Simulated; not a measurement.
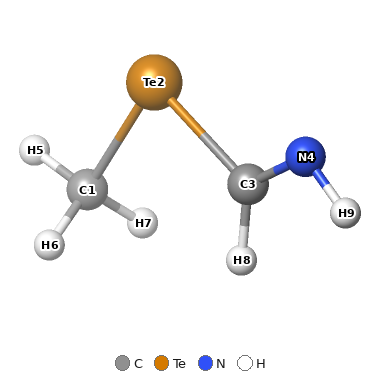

The system is C2H5NTe, SMILES C[Te]C=N; the picture shows the reference structure. The first coordinate is: dihedral Te2–C3–N4–H9; the second: dihedral C1–Te2–C3–N4. Nothing is relaxed (all other coordinates rigid). Grid: 18 × 18 points. Points are written as (first, second). Energies are in eV, from the relaxed molecule at the same level. The dihedral twists a double bond; near 90° a spin-restricted reference is unreliable. All numbers below come from RHF/def2-TZVP.

Its coordinates:

```xyz
9

C    -0.1515    1.0690   -1.4118
Te    1.3167    0.6883    0.1000
C     0.1959   -0.8015    1.0911
N     0.6426   -1.3737    2.0998
H     0.2519    1.8409   -2.0519
H    -1.0680    1.4211   -0.9637
H    -0.3280    0.1786   -1.9955
H    -0.7742   -1.0120    0.6503
H     0.0031   -2.0571    2.4646
```

Range: dihedral Te2–C3–N4–H9 from −180 to 160°; dihedral C1–Te2–C3–N4 from −180 to 160°.

> What landscape does the calculation give?

The lowest grid point is at (−180°, 0°), −0.05 eV from the relaxed molecule at the same level. There are further wells near (−180°, −180°) (0.05 eV above the lowest at that grid point); (0°, 0°) (0.13 eV above the lowest at that grid point). The highest grid point, (80°, −80°), lies 2.42 eV above the lowest. On the interpolated surface the easiest way out of the lowest well to the well at (−180°, −180°) passes a barrier of about 0.22 eV. Round the minimum the two coordinates are weakly coupled (coupling −0.07 in units of the two stiffnesses).

```csv
"dihedral C1–Te2–C3–N4 ↓, dihedral Te2–C3–N4–H9 →",−180,−140,−100,−60,−20,20,60,100,140
160,0.02,0.67,1.95,1.30,0.20,0.24,1.39,1.90,0.59
120,0.11,0.82,2.25,1.48,0.25,0.30,1.56,2.18,0.73
80,0.16,0.81,2.31,1.64,0.35,0.30,1.54,2.32,0.86
40,0.05,0.65,2.00,1.47,0.32,0.27,1.39,2.05,0.71
0,−0.05,0.56,1.83,1.30,0.22,0.22,1.30,1.83,0.56
−40,0.05,0.71,2.05,1.39,0.27,0.32,1.47,2.00,0.65
−80,0.16,0.86,2.32,1.54,0.30,0.35,1.64,2.31,0.81
−120,0.11,0.73,2.18,1.56,0.30,0.25,1.48,2.25,0.82
−160,0.02,0.59,1.90,1.39,0.24,0.20,1.30,1.95,0.67
```

The table holds every second grid line.

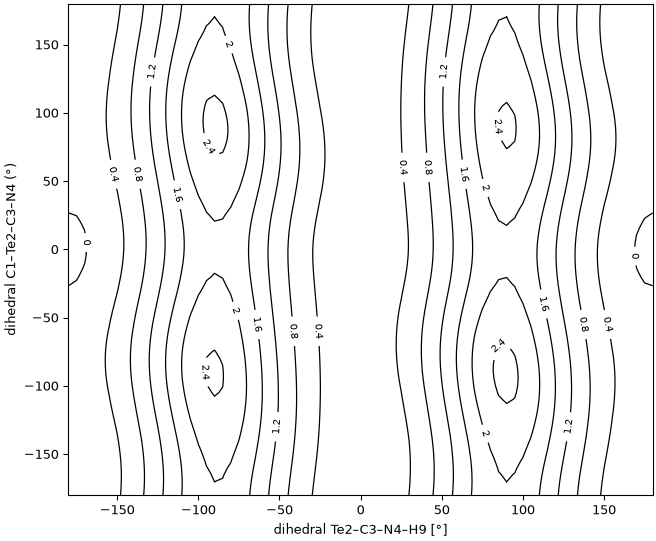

The picture shows contour lines labelled in eV. Between grid points the surface is interpolated.

Time for the 324 points that were run: 32 min on 1 thread of Arm Neoverse V2, with other jobs on the host.
